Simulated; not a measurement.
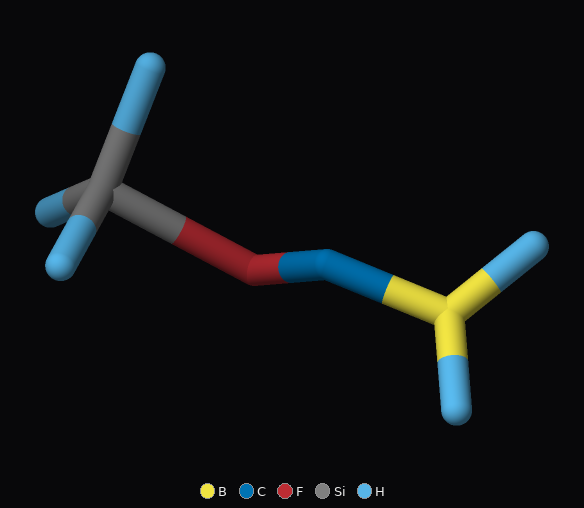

Simulated data, not a measurement (program: the program).

The picture shows a molecular structure as a stick model. Every bond is drawn as one stick, whatever its order.

Charge +1, singlet.

What does the picture show?

The species is CH5BFSi(+). Coordination, clear cases only: 1 C bent; 1 F bent.

The PBE0-D4/def2-TZVP run behind this (9 atoms in its input) took 54 s of wall time on 2 threads of Intel Xeon Platinum 8259CL. The host was shared, so the time is rough. The program was a development build.
